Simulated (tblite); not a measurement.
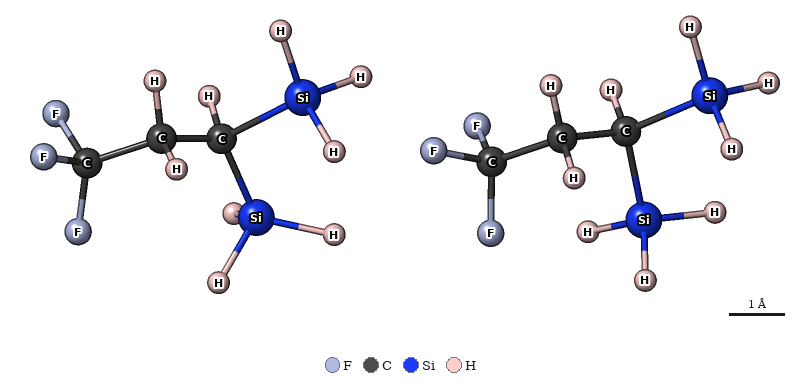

Two geometries of C3H9F3Si2, drawn at one scale. One is the start of a relaxation, the other its converged end. A ball-and-stick model, seen from a free direction.

Level of theory: tblite, GFN2-xTB geometry optimisation, gas phase. 

Q: Which one is relaxed?

A: The right one is the relaxed one. Over 124 geometry steps the energy falls by 0.893 eV. An H atom moves most after the best rigid fit: 0.98 Å. Largest moves by element: H 0.98 Å, F 0.59 Å, Si 0.23 Å, C 0.19 Å. Some distances before and after: C–Si 1.787 → 1.915 Å, C–C 1.440 → 1.527 Å, C–F 1.403 → 1.341 Å, H–Si 1.498 → 1.460 Å. Bond angles that change, for instance: C–C–Si 125.4° → 112.8°, C–Si–H 119.2° → 107.2°, C–C–C 123.2° → 113.3°. Groups turn about C–Si by about 35°.

Time and hardware: the GFN2-xTB geometry optimisation behind this (17 atoms in its input) took 0.95 s on one thread of Arm Neoverse V1, with a peak memory of 0.18 GiB. The host was shared with other jobs, which can slow a run.
